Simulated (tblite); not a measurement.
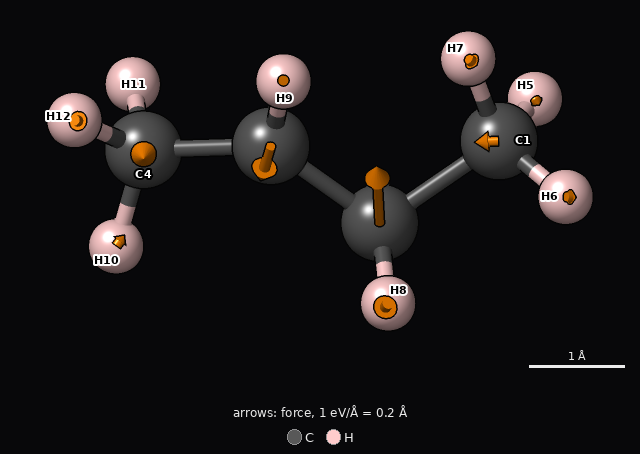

Starting geometry of C₄H₈ (charge +1, multiplicity 2) with the computed forces as orange arrows. Style: ball-and-stick. Shown face on.

The calculation used GFN2-xTB geometry optimisation, gas phase in tblite. 

Q: What follows when this structure is relaxed?

A: It isn't relaxed: the largest force vector, on a C atom, is 5.26 eV/Å. The final displacements have little in common with the starting forces (cosine between the two patterns 0.29). The largest move after the best rigid fit is that of an H atom, 1.03 Å. By element the largest moves are H 1.03 Å, C 0.38 Å. Near-neighbour distances that change, for instance: C–C 1.547 → 1.445 Å, C–C 1.472 → 1.383 Å, C–C 1.490 → 1.445 Å, C–H 1.136 → 1.100 Å. Bond angles that change, for instance: C–C–C 105.7° → 124.1°, H–C–H 116.4° → 101.0°, C–C–H 104.2° → 117.5°. Among other motions, groups turn about C–C by about 35°. After 71 geometry steps the energy has fallen by 208.0 kJ/mol.

The GFN2-xTB geometry optimisation behind this (12 atoms in its input) took 0.19 s of wall time on one thread of Arm Neoverse V2, with a peak memory of 0.18 GiB. The host was shared with other jobs.
